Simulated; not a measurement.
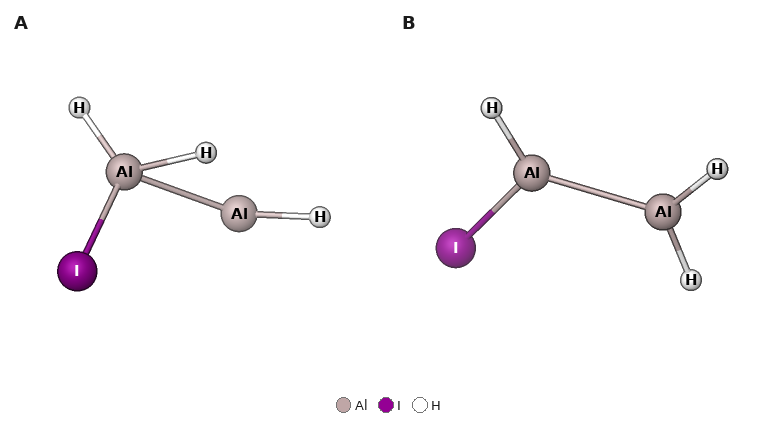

2 stationary structures of one formula. Geometries: PBE0-D4/def2-TZVP. Electronic energies: PBE0-D4/def2-TZVP, without zero-point energy. No frequency run is at hand to confirm each as a minimum.

Question: Which structure is the most stable?

Answer: B is lowest (Cs); A lies 32.8 kJ/mol above it (C1).

Give E(B) − E(A) in kJ/mol at these levels too: B3LYP-D4/def2-TZVPP; PBE0-D4/def2-TZVP; r2SCAN-D4/def2-TZVPP; PBE-D4/def2-TZVPP; RHF-CCSD(T) (frozen core)/def2-TZVPP; ωB97M-V/def2-TZVPP; PBE0-D4/def2-TZVPP.

```json
{"level": "B3LYP-D4/def2-TZVPP", "E(B) − E(A) (kJ/mol)": "−37.0"}
{"level": "PBE0-D4/def2-TZVP", "E(B) − E(A) (kJ/mol)": "−32.8"}
{"level": "r2SCAN-D4/def2-TZVPP", "E(B) − E(A) (kJ/mol)": "−29.8"}
{"level": "PBE-D4/def2-TZVPP", "E(B) − E(A) (kJ/mol)": "−24.6"}
{"level": "RHF-CCSD(T) (frozen core)/def2-TZVPP", "E(B) − E(A) (kJ/mol)": "−40.5"}
{"level": "ωB97M-V/def2-TZVPP", "E(B) − E(A) (kJ/mol)": "−32.3"}
{"level": "PBE0-D4/def2-TZVPP", "E(B) − E(A) (kJ/mol)": "−32.9"}
```

Time and hardware: 14 timed runs behind this (inputs of 6 atoms) took 0.7 to 14 s of wall time each (median 1.4 s), on 2 threads of AMD EPYC 9B45. For example: PBE-D4/def2-TZVPP (2 runs), 0.7 to 0.8 s each; CCSD(T)/def2-TZVPP (2 runs), 14 s each. This isn't a like-for-like benchmark. The hosts were shared with other jobs. The program was a development build.
